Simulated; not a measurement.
## Ag wire along [110], 5 atoms a period: bands by functional and under strain

Wanted: the relaxed geometry and the bands of the Ag wire along [110], 5 atoms a period.

Calculated with an electronic-structure code; DFT PBE, plane waves, PAW; relaxation of a wire's period, in the first sound run; inputs show where later runs differ.

### 1. Starting point

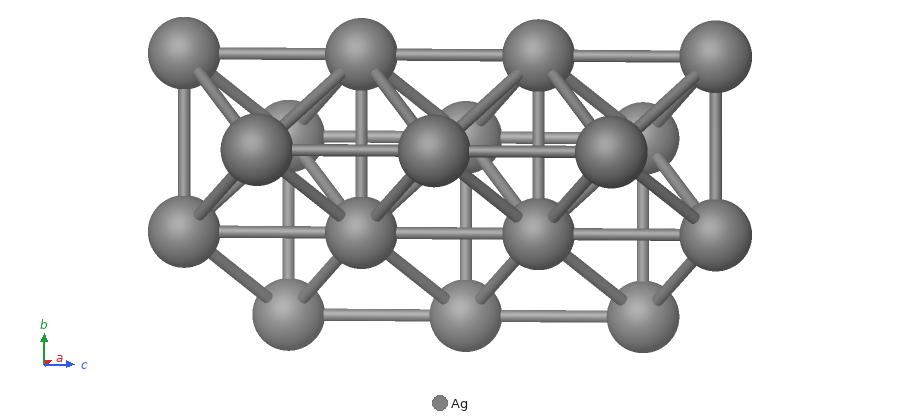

The starting structure, seen from the side, with the c axis across the page (silver grey). 1×1×3 cells are drawn. Some periodic images of atoms are drawn too.

The cell holds 5 atoms: 5 Ag. Its edges and angles: a = 10.950 Å, b = 11.202 Å, c = 2.934 Å, α = 90.0°, β = 90.0°, γ = 90.0°. Vacuum lies along a and b. The structure's axis is c.

Structure file:

```cif
data_structure
_symmetry_space_group_name_H-M 'P 1'
_symmetry_Int_Tables_number 1
_cell_length_a 10.9500
_cell_length_b 11.2020
_cell_length_c 2.9345
_cell_angle_alpha 90.000
_cell_angle_beta 90.000
_cell_angle_gamma 90.000
_cell_volume 359.95
loop_
_atom_site_label
_atom_site_type_symbol
_atom_site_fract_x
_atom_site_fract_y
_atom_site_fract_z
_atom_site_occupancy
Ag1 Ag 0.50000 0.69646 0.00000 1
Ag2 Ag 0.50000 0.43450 0.00000 1
Ag3 Ag 0.31050 0.56548 0.50000 1
Ag4 Ag 0.68950 0.30352 0.50000 1
Ag5 Ag 0.68950 0.56548 0.50000 1
```

### 2. The relaxed wire

Band widths follow the bond lengths, so the wire is relaxed first. The atoms and the third cell vector are free; the box across stays fixed as vacuum. A Fermi-Dirac smearing is set since the result may be a metal. The pressure printed is a third of the stress's trace over the whole box, vacuum included; only the stress along the axis is relaxed.

File input.yaml:

```yaml
crystal:
  lattice:
    - [10.95, 0.0, 0.0]
    - [0.0, 11.202, 0.0]
    - [0.0, 0.0, 2.9344931419]
  atoms:
    - { symbol: Ag, position: [0.5, 0.696459535, 0.0] }
    - { symbol: Ag, position: [0.5, 0.434497998, 0.0] }
    - { symbol: Ag, position: [0.310502283, 0.565478766, 0.5] }
    - { symbol: Ag, position: [0.689497717, 0.303517229, 0.5] }
    - { symbol: Ag, position: [0.689497717, 0.565478766, 0.5] }
kpoints:
  mp_grid: { grid: [1, 1, 28] }
scf:
  occupations: { method: fermi_dirac, width: 0.05 }
hamiltonian:
  xc: pbe
relax:
  cell: { fix: [a, b, alpha, beta, gamma] }
  max_steps: 60
```

On the command line:

```sh
$ dft run input.yaml --threads 8 --pin off --max-ram 16384MiB --backend cpu --events-out ev --progress --plain --runs-dir out
```

Numbers of over 12 decimals in the logs are rounded to 6 here.

The program printed:

```text
Engine: dft, x86_64-unknown-linux-gnu
Pseudopotentials: kind: paw
Pseudopotential: Ag, paw, valence charge 19, recommended cutoff 420 eV (normal), Ag.paw
Functional definition: PBE
  parameter kappa = 0.804
  parameter beta = 0.066725
  exchange = pbe_x(kappa = kappa, mu = beta*pi^2/3)
  correlation = pbe_c(beta = beta)
Crystal: 5 atoms, lattice volume = 359.951 Å³
Basis set: ecut = 420 eV, 6985 PW (Γ), exchange–correlation on 150×150×40 points (8 copies of the dense FFT grid, shifted against one another)
Bands: 57, of which v1, the nominal top of the filled ones, is band 48 counted from 1 (47 counted from 0)
Symmetry: 2 space group operations
Space group: Pm (ITA 6), of the structure as read, at distance tolerance 7.1e-5 Å
k-points: 15 of 28
Non-local potential: Ag, projectors of the file, l = 0: 3, l = 1: 2, l = 2: 2, l = 3: 1
PAW form: soft (Blöchl's): semilocal exchange-correlation on the pseudo side does not see the compensation charge
PAW one-centre angular grid: Ag, 590 points (default); XC on 64 Gauss nodes
Initial density: superposition of atomic densities (neutral atoms: chi_scale 0, normalization atom), corrected by the library's trained network
Initial wavefunctions: pseudopotential atomic-orbital guess
Functional: x = pbe(κ = 0.804, μ = 0.219515), c = pbe(β = 0.066725)
SCF iter   1: F=—  HF=-37949.379493 eV  |F-HF|=—  |Δ(HF+E_count)|=         —  Δρ=1.18e-3  dr2=9.70e-3  ethr=1.77e-3  ⟨swp⟩=7.6  Hψ=3489  notcnv=0  defer=8
preconditioner: auto → LDOS  [metal: Δε(μ)=0.087 eV  Ē_g=7.317 eV  σ=0.050 eV  W_gap=0.40  n_scr=46 (ndim 8)  ℏωp=14.5 eV  f_vac=0.638  D(μ)=1.84/eV (n_scr^D=8)  β→1.0]
SCF iter   2: F=—  HF=-37949.384322 eV  |F-HF|=—  |Δ(HF+E_count)|=   4.83e-3  Δρ=1.03e-3  dr2=5.73e-3  ethr=1.02e-5  ⟨swp⟩=2.4  Hψ=1815  notcnv=0  defer=43
SCF iter   3: F=—  HF=-37949.383366 eV  |F-HF|=—  |Δ(HF+E_count)|=   9.56e-4  Δρ=4.99e-4  dr2=1.20e-3  ethr=6.03e-6  ⟨swp⟩=2.0  Hψ=1431  notcnv=0  defer=43
SCF iter   4: F=—  HF=-37949.383141 eV  |F-HF|=—  |Δ(HF+E_count)|=   2.25e-4  Δρ=1.09e-4  dr2=1.17e-4  ethr=1.26e-6  ⟨swp⟩=2.0  Hψ=1252  notcnv=0  defer=43
SCF iter   5: F=—  HF=-37949.383128 eV  |F-HF|=—  |Δ(HF+E_count)|=   1.30e-5  Δρ=4.36e-5  dr2=1.22e-5  ethr=1.23e-7  ⟨swp⟩=2.0  Hψ=1221  notcnv=0  defer=43
SCF iter   6: F=—  HF=-37949.382828 eV  |F-HF|=—  |Δ(HF+E_count)|=   2.99e-4  Δρ=1.61e-5  dr2=2.11e-6  ethr=1.28e-8  ⟨swp⟩=2.0  Hψ=1241  notcnv=0  defer=43
SCF iter   7: F=—  HF=-37949.382829 eV  |F-HF|=—  |Δ(HF+E_count)|=   3.49e-7  Δρ=8.08e-6  dr2=5.17e-7  ethr=2.23e-9  ⟨swp⟩=2.0  Hψ=1233  notcnv=0  defer=43
SCF iter   8: F=-37949.382829 eV  HF=-37949.382829 eV  |F-HF|=2.85e-9  |Δ(HF+E_count)|=   1.01e-8  Δρ=1.94e-6  dr2=1.75e-8  ethr=1.05e-10  ⟨swp⟩=3.0  Hψ=3196  notcnv=0
SCF 1 converged in 8 iterations: F = -37949.382829 eV  dr2 = 1.75e-8
  greatest PAW one-centre occupation: 1.000 electrons in one spin orbital (limit 2), on the Ag atom at site 1 (counted from 0), in its partial waves of l = 0
relax step   1: F+E_penalty+E_count = -37949.38282879 eV  Δ(F+E_penalty+E_count) = +0.000e0 eV  max|allowed force component| = 5.185e-1 eV/Å  Δτ_max = 0.0000 Å  P = -1.169 GPa  Ω = 359.951 Å³  fix = [a, b, alpha, beta, gamma]  reactions: a -1.014, b -0.715 GPa; gamma -0.313 GPa/rad  (8 SCF iters, dr2 threshold 1.00e-7 eV, accepted)
Crystal: 5 atoms, lattice volume = 349.529 Å³
Basis set: ecut = 420 eV, 6841 PW (Γ), exchange–correlation on 150×150×40 points (8 copies of the dense FFT grid, shifted against one another)
Initial density: handed on by an earlier stage of this run
Initial wavefunctions: those handed on with the density
iter 1 solved again at ethr=6.15e-5 eV; its pass at ethr=3.10e-3 eV (dr2=5.84e-2 eV) is discarded
SCF iter   1: F=—  HF=-37949.530046 eV  |F-HF|=—  |Δ(HF+E_count)|=         —  Δρ=4.01e-3  dr2=5.89e-2  ethr=6.15e-5  ⟨swp⟩=2.4  Hψ=4215  notcnv=0
preconditioner: auto → LDOS  [metal: Δε(μ)=0.092 eV  Ē_g=7.553 eV  σ=0.050 eV  W_gap=0.42  n_scr=44 (ndim 8)  ℏωp=14.7 eV  f_vac=0.651  D(μ)=1.63/eV (n_scr^D=8)  β→1.0]
SCF iter   2: F=—  HF=-37949.542413 eV  |F-HF|=—  |Δ(HF+E_count)|=   1.24e-2  Δρ=5.45e-3  dr2=9.94e-2  ethr=6.15e-5  ⟨swp⟩=2.4  Hψ=1713  notcnv=0
SCF iter   3: F=—  HF=-37949.515158 eV  |F-HF|=—  |Δ(HF+E_count)|=   2.73e-2  Δρ=8.18e-4  dr2=2.15e-3  ethr=6.15e-5  ⟨swp⟩=2.0  Hψ=1482  notcnv=0  defer=36
SCF iter   4: F=—  HF=-37949.514878 eV  |F-HF|=—  |Δ(HF+E_count)|=   2.80e-4  Δρ=2.44e-4  dr2=2.07e-4  ethr=2.27e-6  ⟨swp⟩=2.0  Hψ=1550  notcnv=0  defer=37
SCF iter   5: F=—  HF=-37949.514626 eV  |F-HF|=—  |Δ(HF+E_count)|=   2.52e-4  Δρ=6.76e-5  dr2=1.81e-5  ethr=2.18e-7  ⟨swp⟩=2.0  Hψ=1469  notcnv=0  defer=37
SCF iter   6: F=—  HF=-37949.514626 eV  |F-HF|=—  |Δ(HF+E_count)|=   5.32e-7  Δρ=2.52e-5  dr2=2.64e-6  ethr=1.91e-8  ⟨swp⟩=2.0  Hψ=1233  notcnv=0  defer=37
SCF iter   7: F=-37949.514626 eV  HF=-37949.514626 eV  |F-HF|=6.60e-9  |Δ(HF+E_count)|=   1.11e-7  Δρ=6.68e-6  dr2=2.18e-7  ethr=5.26e-10  ⟨swp⟩=5.0  Hψ=3143  notcnv=0
SCF 2 converged in 7 iterations: F = -37949.514626 eV  dr2 = 2.18e-7
relax step   2: F+E_penalty+E_count = -37949.51462574 eV  Δ(F+E_penalty+E_count) = -1.318e-1 eV  max|allowed force component| = 3.471e-1 eV/Å  Δτ_max = 0.1681 Å  P = +0.429 GPa  Ω = 349.529 Å³  energy of the carried Pulay correction = +1.158e-3 eV  fix = [a, b, alpha, beta, gamma]  reactions: a +0.621, b +0.519 GPa; gamma +0.132 GPa/rad  (7 SCF iters, dr2 threshold 5.00e-7 eV, accepted)
Crystal: 5 atoms, lattice volume = 348.823 Å³
Basis set: ecut = 420 eV, 6825 PW (Γ), exchange–correlation on 150×150×40 points (8 copies of the dense FFT grid, shifted against one another)
iter 1 solved again at ethr=4.78e-6 eV; its pass at ethr=3.10e-3 eV (dr2=4.54e-3 eV) is discarded
SCF iter   1: F=—  HF=-37949.543602 eV  |F-HF|=—  |Δ(HF+E_count)|=         —  Δρ=1.18e-3  dr2=4.21e-3  ethr=4.78e-6  ⟨swp⟩=2.8  Hψ=3707  notcnv=0
preconditioner: auto → LDOS  [metal: Δε(μ)=0.010 eV  Ē_g=7.572 eV  σ=0.050 eV  W_gap=0.05  n_scr=44 (ndim 8)  ℏωp=14.7 eV  f_vac=0.646  D(μ)=1.83/eV (n_scr^D=8)  β→1.0]
SCF iter   2: F=—  HF=-37949.543999 eV  |F-HF|=—  |Δ(HF+E_count)|=   3.97e-4  Δρ=1.11e-3  dr2=4.86e-3  ethr=4.43e-6  ⟨swp⟩=2.0  Hψ=1675  notcnv=0
SCF iter   3: F=—  HF=-37949.542785 eV  |F-HF|=—  |Δ(HF+E_count)|=   1.21e-3  Δρ=2.45e-4  dr2=2.11e-4  ethr=4.43e-6  ⟨swp⟩=2.0  Hψ=1590  notcnv=0
SCF iter   4: F=—  HF=-37949.542541 eV  |F-HF|=—  |Δ(HF+E_count)|=   2.44e-4  Δρ=9.60e-5  dr2=3.20e-5  ethr=2.22e-7  ⟨swp⟩=2.1  Hψ=1349  notcnv=0
[...]
relax step  11: F+E_penalty+E_count = -37949.59599459 eV  Δ(F+E_penalty+E_count) = -4.852e-3 eV  max|allowed force component| = 6.319e-2 eV/Å  Δτ_max = 0.1476 Å  P = -0.100 GPa  Ω = 343.398 Å³  energy of the carried Pulay correction = +1.863e-3 eV  fix = [a, b, alpha, beta, gamma]  reactions: a +0.005, b -0.230 GPa; gamma +0.026 GPa/rad  (8 SCF iters, dr2 threshold 2.87e-8 eV, accepted)
relax step  12: F+E_penalty+E_count = -37949.60325229 eV  Δ(F+E_penalty+E_count) = -7.258e-3 eV  max|allowed force component| = 6.811e-2 eV/Å  Δτ_max = 0.1935 Å  P = -0.139 GPa  Ω = 343.055 Å³  energy of the carried Pulay correction = +1.903e-3 eV  fix = [a, b, alpha, beta, gamma]  reactions: a -0.044, b -0.310 GPa; gamma +0.018 GPa/rad  (7 SCF iters, dr2 threshold 2.50e-7 eV, accepted)
relax step  13: F+E_penalty+E_count = -37949.61012194 eV  Δ(F+E_penalty+E_count) = -6.870e-3 eV  max|allowed force component| = 4.385e-2 eV/Å  Δτ_max = 0.1946 Å  P = -0.114 GPa  Ω = 342.903 Å³  energy of the carried Pulay correction = +1.921e-3 eV  fix = [a, b, alpha, beta, gamma]  reactions: a -0.027, b -0.300 GPa; gamma -0.004 GPa/rad  (7 SCF iters, dr2 threshold 2.90e-7 eV, accepted)
relax step  14: F+E_penalty+E_count = -37949.61320699 eV  Δ(F+E_penalty+E_count) = -3.085e-3 eV  max|allowed force component| = 5.322e-2 eV/Å  Δτ_max = 0.1938 Å  P = -0.161 GPa  Ω = 343.004 Å³  energy of the carried Pulay correction = +1.909e-3 eV  fix = [a, b, alpha, beta, gamma]  reactions: a -0.051, b -0.381 GPa; gamma -0.013 GPa/rad  (8 SCF iters, dr2 threshold 1.20e-7 eV, accepted)
relax step  15: F+E_penalty+E_count = -37949.60682627 eV  Δ(F+E_penalty+E_count) = +6.381e-3 eV  max|allowed force component| = 1.814e-1 eV/Å  Δτ_max = 0.1900 Å  P = +0.207 GPa  Ω = 342.906 Å³  energy of the carried Pulay correction = +1.920e-3 eV  fix = [a, b, alpha, beta, gamma]  (7 SCF iters, dr2 threshold 1.77e-7 eV, rejected (line search))
relax step  16: F+E_penalty+E_count = -37949.61532124 eV  Δ(F+E_penalty+E_count) = -2.114e-3 eV  max|allowed force component| = 1.981e-2 eV/Å  Δτ_max = 0.0933 Å  P = -0.044 GPa  Ω = 343.159 Å³  energy of the carried Pulay correction = +1.891e-3 eV  fix = [a, b, alpha, beta, gamma]  reactions: a +0.056, b -0.202 GPa; gamma +0.003 GPa/rad  (11 SCF iters, accepted)
relax step  17: F+E_penalty+E_count = -37949.61511091 eV  Δ(F+E_penalty+E_count) = +2.103e-4 eV  max|allowed force component| = 4.446e-2 eV/Å  Δτ_max = 0.0971 Å  P = -0.105 GPa  Ω = 343.222 Å³  energy of the carried Pulay correction = +1.883e-3 eV  fix = [a, b, alpha, beta, gamma]  (8 SCF iters, dr2 threshold 2.45e-8 eV, rejected (line search))
relax step  18: F+E_penalty+E_count = -37949.61563435 eV  Δ(F+E_penalty+E_count) = -3.131e-4 eV  max|allowed force component| = 2.614e-3 eV/Å  Δτ_max = 0.0474 Å  P = -0.061 GPa  Ω = 343.195 Å³  energy of the carried Pulay correction = +1.887e-3 eV  fix = [a, b, alpha, beta, gamma]  reactions: a +0.030, b -0.215 GPa; gamma +0.002 GPa/rad  (10 SCF iters, accepted)
relax step  19: F+E_penalty+E_count = -37949.61568228 eV  Δ(F+E_penalty+E_count) = -4.793e-5 eV  max|allowed force component| = 5.105e-3 eV/Å  Δτ_max = 0.0306 Å  P = -0.068 GPa  Ω = 343.205 Å³  energy of the carried Pulay correction = +1.886e-3 eV  fix = [a, b, alpha, beta, gamma]  reactions: a +0.022, b -0.222 GPa; gamma +0.000 GPa/rad  (9 SCF iters, accepted)
Initial wavefunctions: pseudopotential atomic-orbital guess (no wavefunctions were taken with the density)
iter 1 solved again at ethr=8.50e-7 eV; its pass at ethr=3.10e-3 eV (dr2=8.07e-4 eV) is discarded
SCF iter   1: F=—  HF=-37949.613860 eV  |F-HF|=—  |Δ(HF+E_count)|=         —  Δρ=8.78e-5  dr2=4.16e-6  ethr=8.50e-7  ⟨swp⟩=3.3  Hψ=5787  notcnv=0
preconditioner: auto → LDOS  [metal: Δε(μ)=0.032 eV  Ē_g=7.666 eV  σ=0.050 eV  W_gap=0.16  n_scr=44 (ndim 8)  ℏωp=14.9 eV  f_vac=0.642  D(μ)=1.54/eV (n_scr^D=8)  β→1.0]
SCF iter   2: F=—  HF=-37949.613577 eV  |F-HF|=—  |Δ(HF+E_count)|=   2.83e-4  Δρ=4.11e-5  dr2=4.08e-6  ethr=4.38e-9  ⟨swp⟩=2.3  Hψ=1583  notcnv=0
SCF iter   3: F=—  HF=-37949.613576 eV  |F-HF|=—  |Δ(HF+E_count)|=   1.01e-6  Δρ=2.01e-5  dr2=1.11e-6  ethr=4.30e-9  ⟨swp⟩=2.0  Hψ=1568  notcnv=0
SCF iter   4: F=—  HF=-37949.613576 eV  |F-HF|=—  |Δ(HF+E_count)|=   2.67e-7  Δρ=5.62e-6  dr2=8.62e-8  ethr=1.17e-9  ⟨swp⟩=2.0  Hψ=1222  notcnv=0
SCF iter   5: F=—  HF=-37949.613576 eV  |F-HF|=—  |Δ(HF+E_count)|=   2.08e-8  Δρ=1.32e-6  dr2=5.77e-9  ethr=9.07e-11  ⟨swp⟩=2.0  Hψ=1268  notcnv=0
SCF iter   6: F=—  HF=-37949.613576 eV  |F-HF|=—  |Δ(HF+E_count)|=   1.37e-9  Δρ=2.38e-7  dr2=1.71e-10  ethr=6.08e-12  ⟨swp⟩=2.0  Hψ=1513  notcnv=0
SCF iter   7: F=-37949.613576 eV  HF=-37949.613576 eV  |F-HF|=0.00e0  |Δ(HF+E_count)|=  2.91e-11  Δρ=5.68e-8  dr2=1.16e-11  ethr=1.00e-12  ⟨swp⟩=5.0  Hψ=3138  notcnv=0
SCF 20 converged in 7 iterations: F = -37949.613576 eV  dr2 = 1.16e-11
relax step  20: F+E_penalty+E_count = -37949.61357562 eV  Δ(F+E_penalty+E_count) = +2.107e-3 eV  max|allowed force component| = 5.055e-3 eV/Å  Δτ_max = 0.0000 Å  P = -0.067 GPa  Ω = 343.205 Å³  fix = [a, b, alpha, beta, gamma]  reactions: a +0.023, b -0.221 GPa; gamma +0.000 GPa/rad  stress off target by 2.89e-3 GPa on what of the cell is left free  SCF on the basis re-selected at this cell (its energy is not comparable with the rows above)  (7 SCF iters)
basis re-selected at this cell: Δ(F+E_penalty+E_count) = +2.107e-3 eV, ΔP = +0.001 GPa vs the last step (what re-selecting the basis moved, of the pressure what is left beyond the Pulay correction that the steps carried, after the strain that the cell walked since its last selection, with what the two solves' SCF thresholds leave and, on support functions, any second-order correction that the steps lacked; it is no m [...]
SCF converged after 7 iterations
Free energy (F): -37949.613576 eV
Harris-Foulkes:  -37949.613576 eV  (|F-HF|=0.00e0)
Internal energy: -37949.601743 eV  (E = F + TS)
E sigma→0 (E₀):  -37949.607659 eV
Entropy (-TS):   -0.011833 eV (-2.367 meV/atom)
Fermi energy:    1.106212 eV
--- Per-component energies (eV) ---
  E_band       = -2674.113072
  E_kinetic    = 2637.673931
  E_local      = -45764.113505  (includes V_loc(G=0)·N_el)
  E_nonlocal   = 403.873257
  E_hartree    = 21641.144328
  E_xc         = -919.101500
  E_vxc        = -1166.831775  (∫ρ·V_xc dr)
  E_paw        = -19515.309842  (= ΣΔE_a)
  E_vpaw       = -2067.005485  (= ΣTr[D̂ρ^β])
  E_aug_tail   = 0.001553  (compensation charges beyond the density's cutoff)
  E_ewald      = 3566.230035
  E_smearing   = -0.011833  (= −TS)
  E_closure    = 0.000000  (closes the sum)
  Σ components = -37949.613576   (vs F -37949.613576, Δ=0.00e0)
--- Forces (eV/Å), atoms counted from 1 ---
  atom   1  Ag    -0.00235483    -0.00258698     0.00000000
  atom   2  Ag     0.00505445    -0.00206182     0.00000000
  atom   3  Ag     0.00263142     0.00195851    -0.00000000
  atom   4  Ag    -0.00203588     0.00477119    -0.00000000
  atom   5  Ag    -0.00329826    -0.00208139     0.00000000
  max |Σ_I F_I| component: 3.10e-6 eV/Å
--- Stress (GPa, compression-positive) ---
        0.022768      -0.000391       0.000000
       -0.000391      -0.220993       0.000000
        0.000000       0.000000      -0.002889
  P = ⅓ Tr σ = -0.0670 GPa (-0.670 kbar)
--- Relaxed structure (19 steps of the walk, 16 accepted, 1 SCFs on fresh bases) ---
  F+E_penalty+E_count = -37949.61357562 eV   max|allowed force component| = 5.055e-3 eV/Å   (the final SCF, on the basis selected at the relaxed cell)
  cell:  # Å, volume = 343.2045 Å³
    - [10.95, 0, 0]
    - [0, 11.202, 0]
    - [0, 0, 2.797972]
  atoms:
    - { symbol: Ag, position: [0.615874, 0.730742, -4.800397800695523e-17] }
    - { symbol: Ag, position: [0.432920, 0.422987, 2.7789928432600765e-17] }
    - { symbol: Ag, position: [0.409038, 0.641625, 0.5] }
    - { symbol: Ag, position: [0.583322, 0.260118, 0.5] }
    - { symbol: Ag, position: [0.648344, 0.509960, 0.5] }
```

The job ended after 46 s (8 threads of Intel Xeon Platinum 8488C (Sapphire Rapids), shared host; peak memory 1.2 GiB).

Step by step:

```tsv
step	energy less that of the first step (eV)	largest force component (eV/Å)	pressure (GPa)	volume (Å³)
1	0.0000	0.5185	-1.17	359.95
2	-0.1318	0.3471	0.43	349.53
3	-0.1597	0.0373	-0.06	348.82
4	-0.1706	0.0540	-0.01	343.55
5	-0.1731	0.0232	0.03	344.09
6	-0.1797	0.0652	0.00	343.88
7	-0.1928	0.0988	-0.13	343.73
8	-0.1865	0.1429	-0.09	343.84
9	-0.2040	0.0231	-0.02	343.73
10	-0.2083	0.0214	-0.05	343.63
11	-0.2132	0.0632	-0.10	343.40
12	-0.2204	0.0681	-0.14	343.06
13	-0.2273	0.0438	-0.11	342.90
14	-0.2304	0.0532	-0.16	343.00
15	-0.2240	0.1814	0.21	342.91
16	-0.2325	0.0198	-0.04	343.16
17	-0.2323	0.0445	-0.11	343.22
18	-0.2328	0.0026	-0.06	343.19
19	-0.2329	0.0051	-0.07	343.20
20*	-0.2307	0.0051	-0.07	343.20
```

Relaxation steps marked * repeat the geometry before them on a plane-wave basis chosen anew for their cell, so energy and pressure can jump there. Relaxation steps 8, 15, 17 were tried and not accepted.

The run keeps the 2 symmetry operations that it works with, so distortions that break them were not tested.

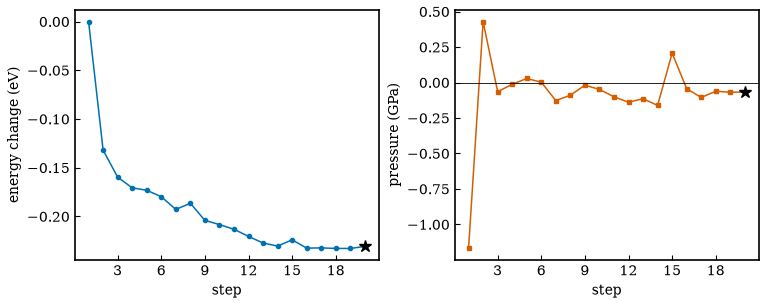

Energy and pressure along the relaxation. Stars mark steps on a basis chosen anew.

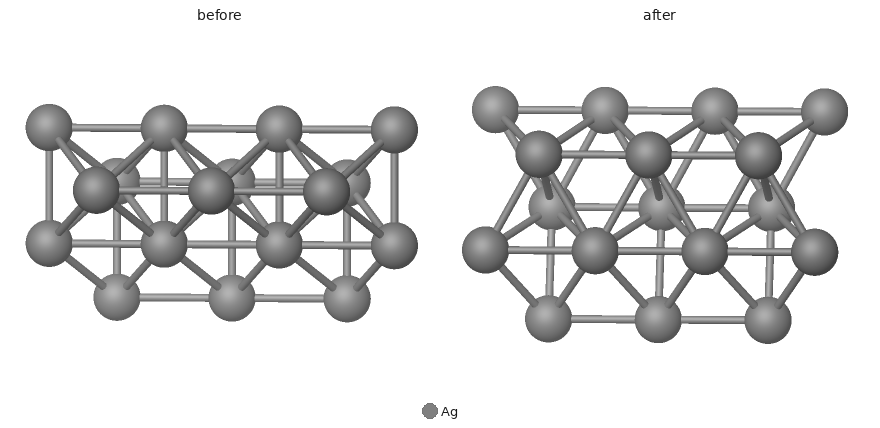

The structure before and after the relaxation, drawn at the same scale.

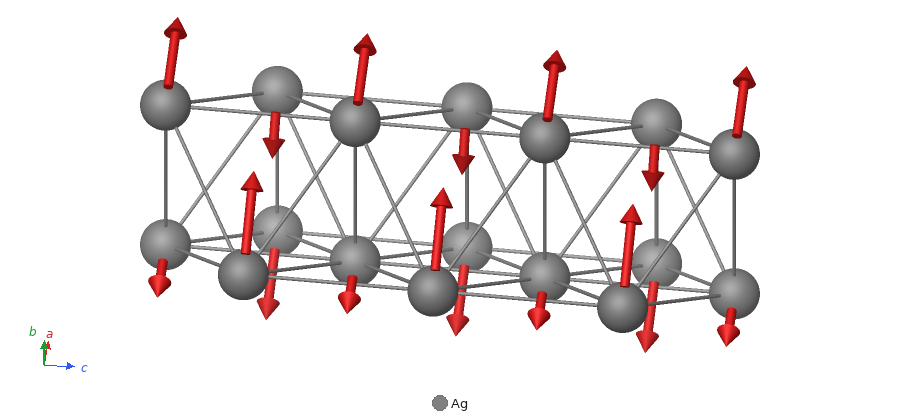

Displacements in the relaxation, scaled, measured against the changing cell; the longest in the cell stands for 1.38 Å. 1×1×3 cells are drawn. Some periodic images of atoms are drawn too.

```tsv
cell as run	before	after	change
c (Å)	2.934	2.798	-4.7 %
```

The atoms that moved most (Å, along periodic axes as changes of fractional coordinates times the final cell, across vacuum about the mean position):

```tsv
atom	dx	dy	dz	length
Ag3	1.079	0.853	0.000	1.375
Ag1	1.269	0.384	0.000	1.326
Ag4	-1.163	-0.486	0.000	1.260
Ag5	-0.451	-0.622	0.000	0.768
Ag2	-0.735	-0.129	0.000	0.746
```

This step gave:

| Quantity | Value |
| --- | --- |
| energy at zero smearing | -37949.6077 eV |
| cell length along the wire | 2.798 Å |

The cell's length comes to 2.798 Å with spin left out. 2 contacts a cell pass between under 1.1 and over 1.27 times the sum of covalent radii, so the wire has rearranged from the shape that names it.

(Continued in part 2 of 3.)

[Logs are printed without paths, hosts, clocks, repeated set-up lines and the standing remarks that a program may print on its own settings, such as how far it seeks lower states.]

[Hosts, paths, dates, database ids (printed as entryN), source tags and the programs' standing remarks are cut or masked in the printed files.]
